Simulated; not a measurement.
# Cs on the Au(100) surface

Cs atoms on one face of an Au(100) slab of four planes, one for every nine atoms of the outermost plane. The atoms were relaxed with PBE. Deeper planes are drawn paler.

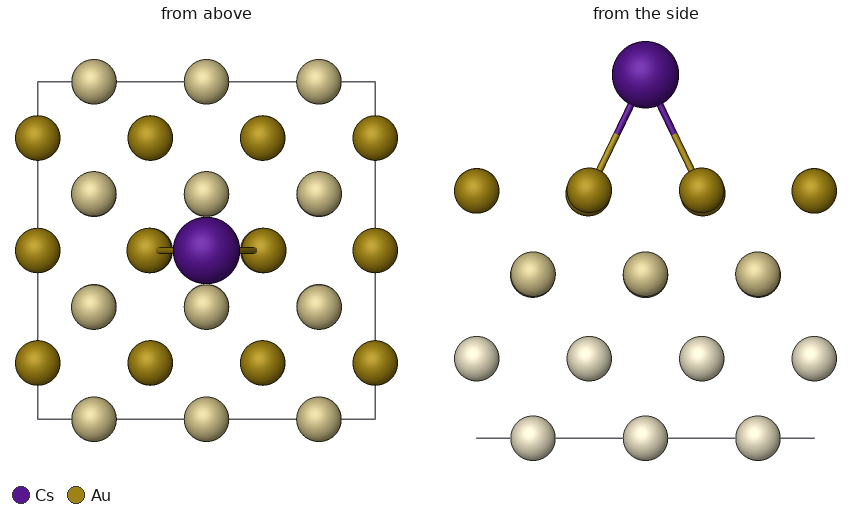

Each Cs sits on a bridge between two atoms, 2.99 Å above the outermost plane of Au, with Cs–Au distances of 3.38 Å. Whether another site would be lower in energy isn't told by this run.

Measured cost: 44 min on 4 threads of Arm Neoverse V1, shared host (relaxation of atoms, PBE, CsAu36, 37 atoms, k-mesh 4×4×1, cutoff 420 eV).
